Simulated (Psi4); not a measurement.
## Run report: GeH$_{3}$S, single-point calculation

The run: single-point calculation of GeH$_{3}$S, multiplicity 2. Method and program: HF/cc-pVTZ, UHF (Psi4 1.11).

The geometry comes from this level: PBE0-D4/def2-TZVP.

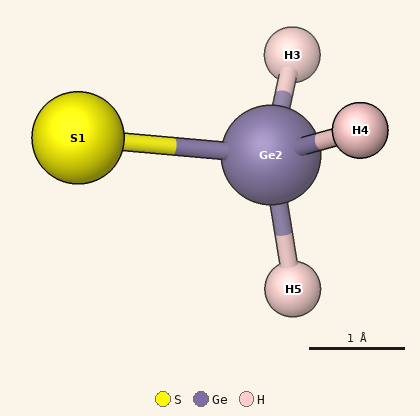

Figure 1. The structure as given in the input (ball-and-stick view, seen at a tilt; atoms are numbered from 1 in the order of the input). Sticks mark near contacts. Bond lengths as drawn: Ge–H 1.54 Å and Ge–S 2.21 Å.

Input file (run.py)
```python
import psi4

psi4.set_memory(1600000000)
psi4.set_num_threads(1)
psi4.set_output_file('psi4.out', False)

molecule = psi4.geometry("""
0 2
S      1.402000    -0.324400     1.480500
Ge    -0.107800     0.003300    -0.099700
H     -1.018500     1.187500     0.257300
H      0.717800     0.325900    -1.356400
H     -0.943600    -1.265900    -0.323200
symmetry c1
""")

psi4.set_options(dict(basis='cc-pVTZ', reference='uhf', scf_type='df'))

E, wfn = psi4.energy("hf", return_wfn=True)
print(f'hf energy: {E:.10f} Eh')
```

Machine: 1 thread of AMD EPYC (Zen 5), 192 GiB of memory available, shared host.

Launched with:
```bash
python run.py
```

Output
```
Psi4 1.11 release

   => Loading Basis Set <=

    Name: CC-PVTZ
    Role: ORBITAL
    Keyword: BASIS

         ---------------------------------------------------------
                                   SCF
                              UHF Reference
                        1 Threads,   1525 MiB Core
         ---------------------------------------------------------

  ==> Geometry <==

    Molecular point group: c1
    Full point group: C1

    Geometry (in Angstrom), charge = 0, multiplicity = 2:

       Center              X                  Y                   Z               Mass
    ------------   -----------------  -----------------  -----------------  -----------------
         S            1.075125459358    -0.233703521615     1.126731735760    31.972071174400
         GE          -0.434674540642     0.093996478385    -0.453468264240    73.921177761000
         H           -1.345374540642     1.278196478385    -0.096468264240     1.007825032230
         H            0.390925459358     0.416596478385    -1.710168264240     1.007825032230
         H           -1.270474540642    -1.175203521615    -0.676968264240     1.007825032230

  Running in c1 symmetry.

  Rotational constants: A =      2.63482  B =      0.14514  C =      0.14513 [cm^-1]
  Rotational constants: A =  78989.95737  B =   4351.31830  C =   4350.81149 [MHz]
  Nuclear repulsion =  164.574407384303015

  Charge       = 0
  Multiplicity = 2
  Electrons    = 51
  Nalpha       = 26
  Nbeta        = 25

  ==> Algorithm <==

  SCF Algorithm Type is DF.
  DIIS enabled.
  MOM disabled.
  Fractional occupation disabled.
  Guess Type is SAD.
  Energy threshold   = 1.00e-06
  Density threshold  = 1.00e-06
  Integral threshold = 1.00e-12

  ==> Primary Basis <==

  Basis Set: CC-PVTZ
    Blend: CC-PVTZ
    Number of shells: 45
    Number of basis functions: 119
    Number of Cartesian functions: 133
    Spherical Harmonics?: true
    Max angular momentum: 3

   => Loading Basis Set <=

    Name: (CC-PVTZ AUX)
    Role: JKFIT
    Keyword: DF_BASIS_SCF

  ==> Integral Setup <==

  DFHelper Memory: AOs need 0.048 GiB; user supplied 1.118 GiB.
  SCF_SUBTYPE=INCORE selected. In-core MEM_DF algorithm will be used.
  Using in-core AOs.

  ==> MemDFJK: Density-Fitted J/K Matrices <==

    J tasked:                   Yes
    K tasked:                   Yes
    wK tasked:                   No
    Memory [MiB]:              1144
    Algorithm:                 Core
    Schwarz Cutoff:           1E-12
    Mask sparsity (%):       0.0000
    Fitting Condition:        1E-10

   => Auxiliary Basis Set <=

  Basis Set: (CC-PVTZ AUX)
    Blend: CC-PVTZ-JKFIT
    Number of shells: 118
    Number of basis functions: 418
    Number of Cartesian functions: 519
    Spherical Harmonics?: true
    Max angular momentum: 4

  Minimum eigenvalue in the overlap matrix is 2.2249347182E-03.
  Reciprocal condition number of the overlap matrix is 4.4375040418E-04.
    Using symmetric orthogonalization.

  ==> Pre-Iterations <==

  SCF Guess: Superposition of Atomic Densities via on-the-fly atomic UHF (no occupation information).

   -------------------------
    Irrep   Nso     Nmo
   -------------------------
     A        119     119
   -------------------------
    Total     119     119
   -------------------------

  ==> Iterations <==

                           Total Energy        Delta E     RMS |[F,P]|

   @DF-UHF iter SAD: -2470.42756084301936   -2.47043e+03   0.00000e+00
   @DF-UHF iter   1: -2473.59827327710627   -3.17071e+00   1.69763e-02 DIIS/ADIIS
   @DF-UHF iter   2: -2474.24217063043579   -6.43897e-01   1.31292e-02 DIIS/ADIIS
   @DF-UHF iter   3: -2474.68896187626387   -4.46791e-01   8.05256e-04 DIIS/ADIIS
   @DF-UHF iter   4: -2474.69435205250602   -5.39018e-03   1.88543e-04 DIIS/ADIIS
   @DF-UHF iter   5: -2474.69497222624705   -6.20174e-04   4.73352e-05 DIIS
   @DF-UHF iter   6: -2474.69502865179174   -5.64255e-05   1.67059e-05 DIIS
   @DF-UHF iter   7: -2474.69503630445297   -7.65266e-06   6.84814e-06 DIIS
   @DF-UHF iter   8: -2474.69503788340171   -1.57895e-06   2.90346e-06 DIIS
   @DF-UHF iter   9: -2474.69503819504325   -3.11642e-07   1.09965e-06 DIIS
   @DF-UHF iter  10: -2474.69503824529056   -5.02473e-08   3.87967e-07 DIIS
  Energy and wave function converged.

  ==> Post-Iterations <==

   @Spin Contamination Metric:   1.245849948E-02
   @S^2 Expected:                7.500000000E-01
   @S^2 Observed:                7.624584995E-01
   @S   Expected:                5.000000000E-01
   @S   Observed:                5.000000000E-01

    Orbital Energies [Eh]
    ---------------------

    Alpha Occupied:

       1A   -405.251579     2A    -91.971881     3A    -52.158790
       4A    -46.246389     5A    -46.245804     6A    -46.245669
       7A     -8.973901     8A     -7.203954     9A     -6.669088
      10A     -6.650967    11A     -6.649615    12A     -5.180265
      13A     -5.178856    14A     -5.178474    15A     -1.656145
      16A     -1.655217    17A     -1.654667    18A     -1.650930
      19A     -1.650665    20A     -0.967477    21A     -0.721228
      22A     -0.515152    23A     -0.498764    24A     -0.454414
      25A     -0.441990    26A     -0.387034

    Alpha Virtual:

      27A      0.105405    28A      0.147474    29A      0.156128
      30A      0.157960    31A      0.259749    32A      0.264375
      33A      0.274571    34A      0.284026    35A      0.331577
      36A      0.341474    37A      0.376146    38A      0.390271
      39A      0.391037    40A      0.457804    41A      0.485672
      42A      0.491466    43A      0.504214    44A      0.512762
      45A      0.648470    46A      0.676276    47A      0.677133
      48A      0.686555    49A      0.741106    50A      0.750415
      51A      0.805255    52A      0.938550    53A      0.943404
      54A      0.962806    55A      1.084476    56A      1.191875
      57A      1.194488    58A      1.238082    59A      1.257638
      60A      1.323018    61A      1.342722    62A      1.348841
      63A      1.378828    64A      1.484322    65A      1.485104
      66A      1.496361    67A      1.501550    68A      1.507465
      69A      1.543606    70A      1.648586    71A      1.761848
      72A      1.768290    73A      1.839449    74A      1.839466
      75A      1.863708    76A      1.899035    77A      1.913198
      78A      1.922126    79A      1.972371    80A      2.022138
      81A      2.031929    82A      2.039762    83A      2.050697
      84A      2.069422    85A      2.219539    86A      2.261141
      87A      2.314241    88A      2.391957    89A      2.427584
      90A      2.611449    91A      3.034238    92A      3.045046
      93A      3.098717    94A      3.425996    95A      3.479769
      96A      3.482601    97A      3.607708    98A      3.615260
      99A      3.633989   100A      3.740215   101A      3.804446
     102A      3.807106   103A      3.854595   104A      3.926195
     105A      3.952784   106A      3.957771   107A      4.139772
     108A      4.144301   109A      4.172951   110A      4.201547
     111A      4.341699   112A      4.347516   113A      4.386215
     114A      4.455317   115A      4.474567   116A      4.481363
     117A      4.982869   118A      4.983758   119A      5.122967

    Beta Occupied:

       1A   -405.251750     2A    -91.963118     3A    -52.158763
       4A    -46.246414     5A    -46.245773     6A    -46.245675
       7A     -8.964379     8A     -7.204160     9A     -6.645909
      10A     -6.644694    11A     -6.629546    12A     -5.180597
      13A     -5.178875    14A     -5.178507    15A     -1.656291
      16A     -1.654773    17A     -1.653981    18A     -1.650985
      19A     -1.650569    20A     -0.878814    21A     -0.706275
      22A     -0.496355    23A     -0.489210    24A     -0.438322
      25A     -0.368095

    Beta Virtual:

      26A      0.003988    27A      0.110764    28A      0.158355
      29A      0.159169    30A      0.160335    31A      0.261946
      32A      0.263963    33A      0.279349    34A      0.293588
      35A      0.342631    36A      0.356212    37A      0.381925
      38A      0.396120    39A      0.411550    40A      0.494071
      41A      0.496990    42A      0.514953    43A      0.555610
      44A      0.560126    45A      0.675563    46A      0.680325
      47A      0.695442    48A      0.702212    49A      0.754177
      50A      0.772595    51A      0.806344    52A      0.944336
      53A      0.955236    54A      0.965329    55A      1.091838
      56A      1.192758    57A      1.202285    58A      1.239676
      59A      1.261823    60A      1.324880    61A      1.348196
      62A      1.348273    63A      1.381900    64A      1.486547
      65A      1.488081    66A      1.499463    67A      1.505131
      68A      1.508383    69A      1.544114    70A      1.651849
      71A      1.765196    72A      1.770384    73A      1.873516
      74A      1.874822    75A      1.896073    76A      1.907071
      77A      1.952133    78A      1.965164    79A      1.981924
      80A      2.033149    81A      2.044038    82A      2.054807
      83A      2.063744    84A      2.084599    85A      2.265587
      86A      2.268202    87A      2.321228    88A      2.431150
      89A      2.432447    90A      2.614810    91A      3.034959
      92A      3.049066    93A      3.101494    94A      3.426818
      95A      3.480942    96A      3.483052    97A      3.608757
      98A      3.616041    99A      3.634771   100A      3.741742
     101A      3.805169   102A      3.808581   103A      3.857180
     104A      3.927894   105A      3.953866   106A      3.958362
     107A      4.141061   108A      4.145437   109A      4.175965
     110A      4.202302   111A      4.342519   112A      4.350251
     113A      4.387621   114A      4.465295   115A      4.475457
     116A      4.486213   117A      4.983071   118A      4.984887
     119A      5.123795

    Final Occupation by Irrep:
              A
    DOCC [    25 ]
    SOCC [     1 ]
    NA   [    26 ]
    NB   [    25 ]

  @DF-UHF Final Energy: -2474.69503824529056

   => Energetics <=

    Nuclear Repulsion Energy =            164.5744073843030151
    One-Electron Energy =               -3775.0982438269070371
    Two-Electron Energy =                1135.8287981973135174
    Total Energy =                      -2474.6950382452905615

  UHF NO Occupations:
  HONO-2 :   24  A 1.9995225
  HONO-1 :   25  A 1.9948376
  HONO-0 :   26  A 1.0000000
  LUNO+0 :   27  A 0.0051624
  LUNO+1 :   28  A 0.0004775
  LUNO+2 :   29  A 0.0003307
  LUNO+3 :   30  A 0.0002549

Computation Completed

Properties will be evaluated at   0.000000,   0.000000,   0.000000 [a0]

Properties computed using the SCF density matrix

 Multipole Moments:

 ------------------------------------------------------------------------------------
     Multipole            Electronic (a.u.)      Nuclear  (a.u.)        Total (a.u.)
 ------------------------------------------------------------------------------------

 L = 1.  Multiply by 2.5417464519 to convert [e a0] to [Debye]
 Dipole X            :         -2.4192381            2.0172797           -0.4019584
 Dipole Y            :          0.4777354           -0.4002054            0.0775300
 Dipole Z            :         -2.3318946            1.9523111           -0.3795835
 Magnitude           :                                                    0.5582698

 ------------------------------------------------------------------------------------

	total time  =          4 seconds =       0.07 minutes
```

Standard output
```
hf energy: -2474.6950382453 Eh
```

Results in brief

```tsv
quantity	value
outcome	converged
total energy	−2474.695038 hartree
basis functions	119
⟨S²⟩	0.762
dipole moment	1.42 D
wall time	4.8 s
peak memory	0.63 GiB
```
